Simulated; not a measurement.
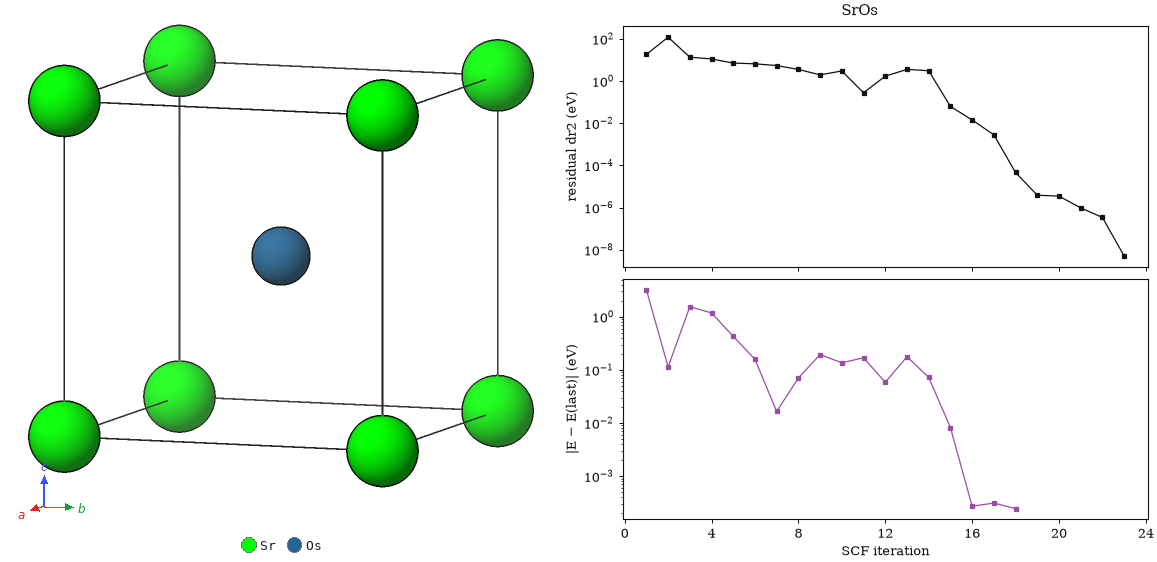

Beside the plot: the structure in its conventional cell.

The plot shows the SCF iterations of a calculation: density residual dr2, distance of the Harris–Foulkes energy from its last value. Energy differences below 3 × 10⁻⁶ eV aren't drawn. The starting density is a sum of atomic densities corrected by a trained network.

SrOs (2 atoms in the cell), run with an electronic-structure code.

```
crystal:
  lattice:
    - [6.77426358, 0.0, 0.0]
    - [0.0, 6.77426358, 0.0]
    - [0.0, 0.0, 6.77426358]
  atoms:
    - { symbol: Sr, position: [0.0, 0.0, 0.0] }
    - { symbol: Os, position: [0.5, 0.5, 0.5] }
basis:
  ecutwfc: 500
  ecutrho_ratio: 4
kpoints:
  mp_grid: { grid: [10, 10, 10] }
hamiltonian:
  xc: r2scan
scf:
  occupations: { method: gaussian, width: 0.05 }
  max_iter: 60
output:
  forces: true
  stress: true
```

Launched with:
```bash
dft run input.yaml --threads 2 --pin off --max-ram 2662MiB --backend cpu --events-out ev --progress --plain --runs-dir out
```

**Was self-consistency reached?**

Converged, in 23 iterations. The residual falls unevenly and jumps up by a factor of two or more 3 times on the way down. From the first spectrum the program read the system as an insulator and chose the LDOS preconditioner.

**What is the residual at the start and at the end?**

It starts near 20 and ends near 5 × 10⁻⁹ eV.

**Is anything amiss with this input?**

The input holds a fault (a lattice typed in bohr). The SCF closed all the same, which doesn't make the results meaningful for the real system.

Cost: the run behind this (2 atoms in its input) needed 40 s of wall time on 2 threads of Arm Neoverse V1, with a peak memory of 1.2 GiB. The host was shared, and the program was a development build.
